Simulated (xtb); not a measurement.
# GFN2-xTB run of CH3BBrI (SMILES BC(Br)I)

We compute a geometry optimisation of CH3BBrI. 

The results are computed with xtb 6.7.1 later snapshot.

1 further run of the same task is left out (set aside as unsound or not needed).

## (1) The molecule

CH3BBrI: 7 atoms, total charge 0, spin state singlet. SMILES: `BC(Br)I`. All atoms were displaced at random from a relaxed shape. The run starts from this shape.

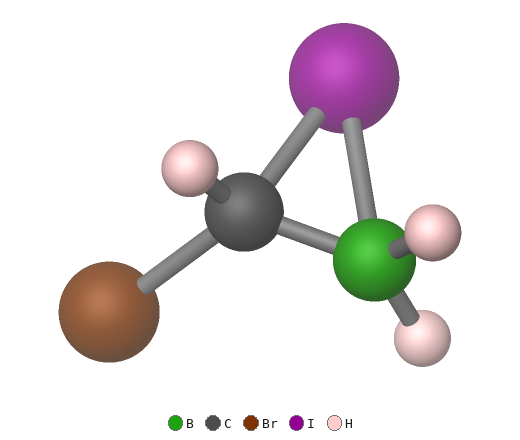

Viewed from a chosen angle; boron green, carbon dark grey, bromine brown, iodine purple, hydrogen pink.

## (2) A structure relaxation at GFN2-xTB

input.inp reads:

```
$opt
   hessian=lindh-d2
$end
```

struc.tmol reads:

```
$coord
     -1.068526739908      1.161879210465      0.151858391375  b
      1.104015796529     -0.540102623679      0.370197347814  c
      3.759024309844     -0.685781610627     -2.443548159970  br
     -1.917656276748     -3.155351299333     -0.153124507878  i
     -1.828215539269      2.147749329682     -1.707632115257  h
     -1.948080867354      1.917486201397      1.990694191465  h
      2.191496489467     -0.927742143624      1.993982314921  h
$end
```

Run with:

```sh
$ xtb struc.tmol --gfn 2 -I input.inp -o tight --parallel 1 > struc.out 2> xtb.err
```

Log:

```text
* xtb version 6.7.1
[...]
          :  # basis functions                  31          :
[...]
          :  # electrons                        24          :
[...]
          :  Hamiltonian                  GFN2-xTB          :
[...]
          :  net charge                          0          :
          :  unpaired electrons                  0          :
[...]
   *** convergence criteria satisfied after 16 iterations ***
[...]
   *** GEOMETRY OPTIMIZATION CONVERGED AFTER 10 ITERATIONS ***
[...]
   *** convergence criteria satisfied after 3 iterations ***
[...]
         ::                     SUMMARY                     ::
         :::::::::::::::::::::::::::::::::::::::::::::::::::::
         :: total energy             -12.781405508542 Eh    ::
         :: gradient norm              0.000203641100 Eh/a0 ::
         :: HOMO-LUMO gap              3.555321603877 eV    ::
         ::.................................................::
         :: SCC energy               -12.847081424194 Eh    ::
         :: -> isotropic ES            0.025082776445 Eh    ::
         :: -> anisotropic ES          0.002893377574 Eh    ::
         :: -> anisotropic XC         -0.004240904931 Eh    ::
         :: -> dispersion             -0.005538788765 Eh    ::
         :: repulsion energy           0.065675915651 Eh    ::
         :: add. restraining           0.000000000000 Eh    ::
         :: total charge               0.000000000000 e     ::
         :::::::::::::::::::::::::::::::::::::::::::::::::::::
[...]
        12        2.0000           -0.4224631             -11.4958 (HOMO)
        13                         -0.2918074              -7.9405 (LUMO)
[...]
     #   Z          covCN         q      C6AA      α(0)
     1   5          3.630     0.229    18.511     7.021
     2   6          3.690     0.022    20.389     6.462
     3  35          1.210    -0.131   188.676    22.147
     4  53          2.069    -0.009   372.598    33.322
     5   1          0.939    -0.084     5.042     3.511
     6   1          0.939    -0.092     5.275     3.591
     7   1          0.931     0.066     2.132     2.283
[...]
molecular dipole:
                 x           y           z       tot (Debye)
 q only:       -0.230      -0.031       0.450
   full:        0.002       0.496       0.820       2.435
molecular quadrupole (traceless):
[...]
          | TOTAL ENERGY              -12.781405508542 Eh   |
          | GRADIENT NORM               0.000203641100 Eh/α |
          | HOMO-LUMO GAP               3.555321603877 eV   |
           -------------------------------------------------
[...]
```

Standard error:

```text
normal termination of xtb
```

It took 0.062 s on 1 thread of Arm Neoverse V1, shared host.

The path in brief:

```tsv
step	energy from the first frame kept (eV)
0	0.0000
1	-0.2254
2	-0.2463
3	-0.2847
4	-0.2871
5	-0.2919
6	-0.2920
7	-0.2928
8	-0.2928
9	-0.2928
```

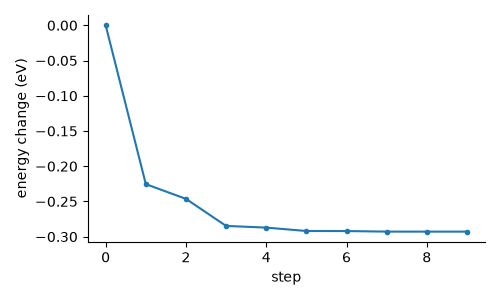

Energy along the run.

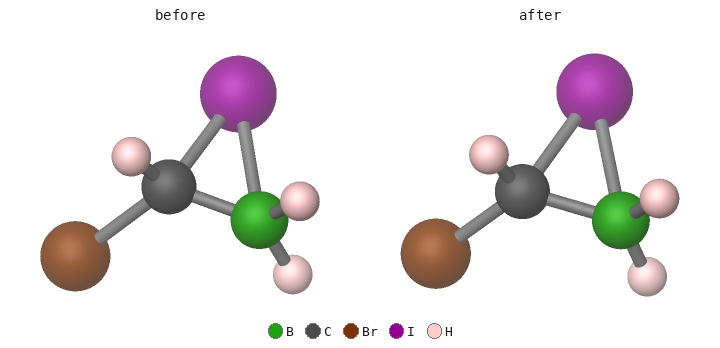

Before and after, at one scale.

After the run. Bond lengths: B1–C2 1.560 Å, C2–Br3 1.915 Å, B1–I4 2.379 Å, C2–I4 2.219 Å, B1–H5 1.170 Å, B1–H6 1.171 Å, C2–H7 1.085 Å. Some angles: B1–C2–Br3 123.8°, B1–C2–I4 75.8°, Br3–C2–I4 112.6°, C2–B1–I4 64.7°, B1–I4–C2 39.5°, B1–C2–H7 122.9°, Br3–C2–H7 108.5°, I4–C2–H7 105.5°, C2–B1–H5 119.3°, C2–B1–H6 117.1°.

## (3) Summary of results

Level: GFN2-xTB.

```
                      quantity          value
       total energy at the end   -12.78141 Eh
                 dipole moment         2.44 D
                   HOMO energy      -11.50 eV
                   LUMO energy       -7.94 eV
                 HOMO–LUMO gap        3.56 eV
             dispersion energy  -14.54 kJ/mol
mean polarisability (D4 model)     78.3 bohr³
```

**Reading.** At the final geometry: Bond lengths: B1–C2 1.560 Å, C2–Br3 1.915 Å, B1–I4 2.379 Å, C2–I4 2.219 Å, B1–H5 1.170 Å, B1–H6 1.171 Å, C2–H7 1.085 Å. Some angles: B1–C2–Br3 123.8°, B1–C2–I4 75.8°, Br3–C2–I4 112.6°, C2–B1–I4 64.7°, B1–I4–C2 39.5°, B1–C2–H7 122.9°, Br3–C2–H7 108.5°, I4–C2–H7 105.5°, C2–B1–H5 119.3°, C2–B1–H6 117.1°. The optimisation took 10 steps and changed the energy by -0.293 eV.
